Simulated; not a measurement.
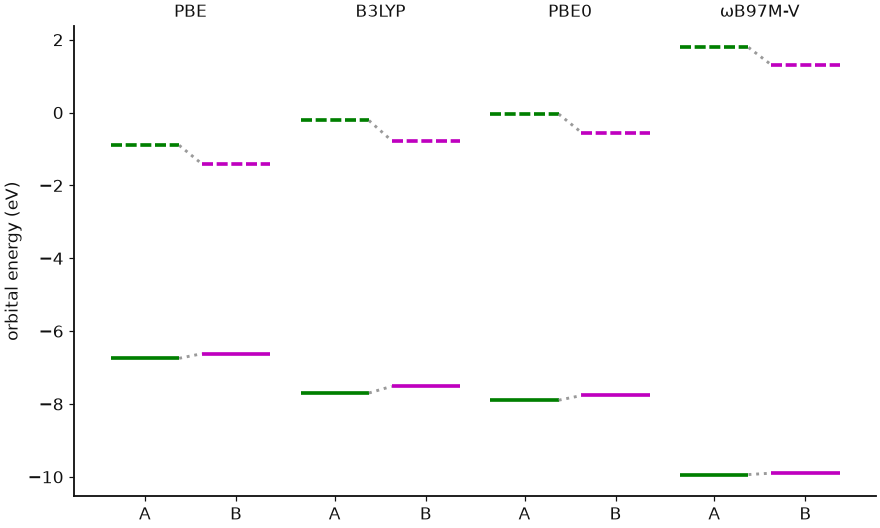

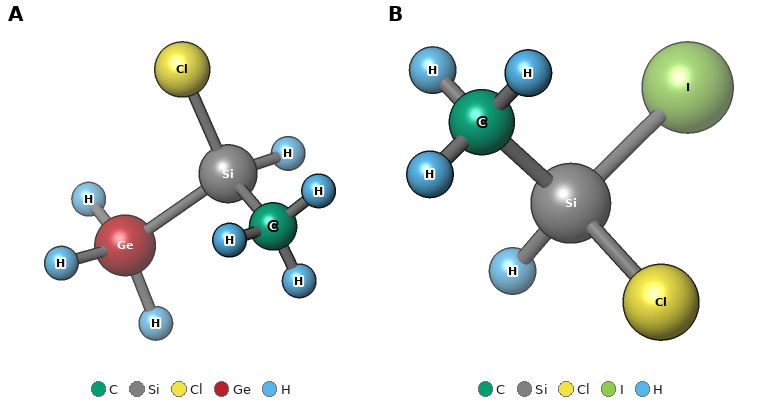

One change: A, CH₇ClGeSi (SMILES C[Si@H](Cl)[GeH3]), becomes B, CH₄ClISi (SMILES C[Si@H](Cl)I). GeH₃ on Si is replaced by I. HOMO (solid) and LUMO (dashed) computed in def2-TZVPP at PBE0-D4/def2-TZVP geometries, both minima by their frequencies, gas phase. Empty levels above zero depend strongly on the basis.

Q: What does the change do to HOMO and LUMO?

A: PBE: the HOMO rises by 0.13 eV, the LUMO falls by 0.51 eV, and the separation goes from 5.85 to 5.21 eV. B3LYP: the HOMO rises by 0.18 eV, the LUMO falls by 0.55 eV, and the separation goes from 7.48 to 6.74 eV. PBE0: the HOMO rises by 0.13 eV, the LUMO falls by 0.51 eV, and the separation goes from 7.85 to 7.22 eV. ωB97M-V: the HOMO rises by 0.04 eV, the LUMO falls by 0.48 eV, and the separation goes from 11.73 to 11.21 eV.

Q: Do the functionals agree on the effect?

A: They agree on the direction for both levels; the HOMO shift lies between 0.04 and 0.18 eV and the LUMO shift between −0.55 and −0.48 eV, while the separations themselves differ by up to 6.0 eV between functionals.

Note: core potentials past krypton; spin-orbit coupling is left out, and with I it can shift these values.
